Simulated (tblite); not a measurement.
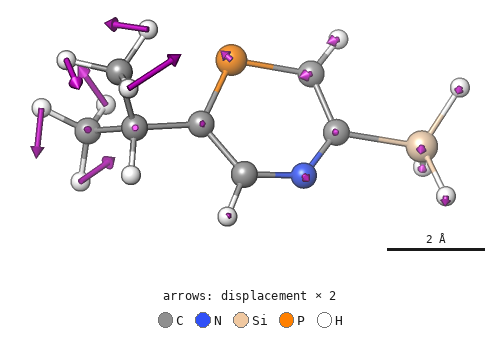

This is a relaxation of C₇H₁₂NPSi. The starting structure is drawn; purple arrows show the displacements, magnified 2 times. The two geometries are superimposed by the best rigid fit.

A ball-and-stick model, seen at a tilt.

Method: GFN2-xTB geometry optimisation, gas phase (tblite 0.8.0). 

> Which element moves most?

Hydrogen: up to 0.70 Å, against 0.16 Å for carbon.

> What happened in the run?

The largest move after the best rigid fit is that of an H atom, 0.70 Å. Largest moves by element: H 0.70 Å, C 0.16 Å, P 0.16 Å, Si 0.11 Å, N 0.10 Å. Near-neighbour distances that change, for instance: C–H 1.126 → 1.088 Å, C–C 1.496 → 1.528 Å, C–Si 1.869 → 1.896 Å, C–P 1.725 → 1.750 Å. Bond angles that change, for instance: C–P–C 111.1° → 99.0°, C–C–P 114.9° → 125.4°, C–N–C 130.4° → 121.5°. Among other motions, torsion angles change about C–C by about 35°, C–C by about 35°. After 66 geometry steps the energy has fallen by 19.4 kcal/mol. The run took 0.72 s on 1 thread of AMD EPYC 9R45 96-Core Processor, on a shared host.
